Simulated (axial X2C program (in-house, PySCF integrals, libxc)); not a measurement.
## Relativistic diatomic calculation for LaF

- system: LaF, single determinant with Ω = 3 (not the lowest found). The distance is the PBE0 minimum at charge 0.
- method: expectation values, HF and Kohn-Sham, two-component X2C with atomic mean-field Coulomb and Gaunt terms, La dyall-cv3z, F dyall-av3z (cores contracted) (axial X2C program (in-house, PySCF integrals, libxc))

**The input**
```
{"zs": [57, 9], "q": 0, "bas": ["dyall-cv3z", "dyall-av3z"], "r0": 2.44, "levels": ["PBE0", "HF", "BHandHLYP", "LDA", "TPSSh"], "nst": 3}
```

The line is the task of a batch: nuclear charges, charge, bases, the levels to run, a first guess of the distance and further settings. This report covers the levels named above. The log is that of the reference distance, started from orbitals converged before.

Hardware: 1 thread of Arm Neoverse N1, 98 GiB of memory available, shared host.

The run was one of a batch that the task file lists, launched with:
```bash
python <driver script> task.json out
```

**Output**
```
two-component X2C + atomic mean field  PBE0
basis functions 207  fitting functions 1002  grid points 5078
iter        total energy     max residual
   1      -8588.766169668     2.03e-05
   2      -8588.766169669     3.74e-06
converged
one-electron -11971.67373893  Coulomb 3472.56617399  exact exchange -53.16892683  xc functional -162.72527236  nuclear repulsion 131.84454065  atomic mean-field constant -5.60894618
```

**Expectation values by level of theory**

| quantity | PBE0 | HF | BHandHLYP | LDA | TPSSh |
| --- | --- | --- | --- | --- | --- |
| effective field for an electron dipole moment (GV/cm) | −5.40 | −7.66 | −6.53 | −5.48 | −4.58 |
| field gradient at the first nucleus (a.u.) | −1.42 | −2.05 | −1.67 | −1.19 | −1.36 |
| field gradient at the second nucleus (a.u.) | 0.0537 | −0.0313 | −0.00165 | 0.0185 | 0.0367 |
| A∥/gI, first nucleus (MHz) | 846 | 674 | 851 | 914 | 830 |
| A∥/gI, second nucleus (MHz) | 1.35 | −0.607 | 1.57 | 3.18 | 1.48 |

Each column comes from one determinant with 2 or more unpaired spinors, which can mix states, in a basis with contracted cores. The spread over the levels shows only part of the uncertainty.

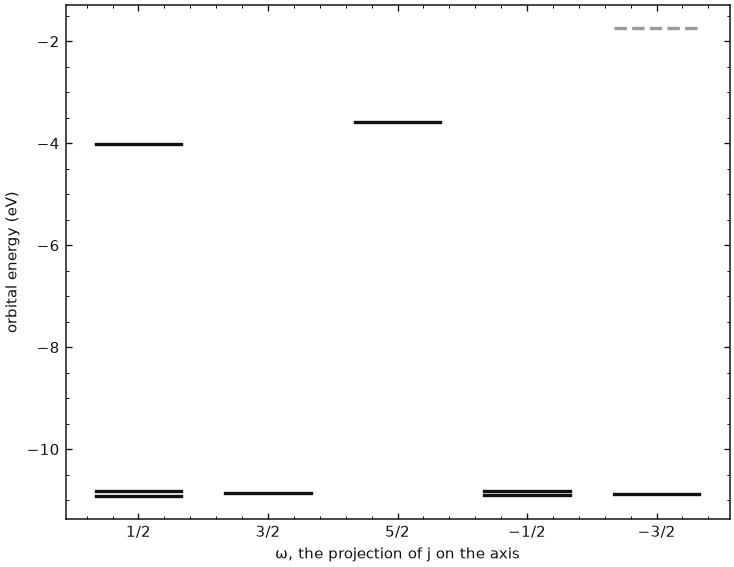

**Figure 1.** Orbital energies (PBE0) near the frontier at 2.06 Å, filled (solid) and empty (dashed). The highest filled spinor (5/2; 99 % La d) lies at −3.59 eV, the lowest empty one (−3/2; 99 % La d) at −1.74 eV.

**Key numbers**

| quantity | value |
| --- | --- |
| outcome | converged |
| wall time | 7.8 s |
| peak memory | 0.41 GiB |
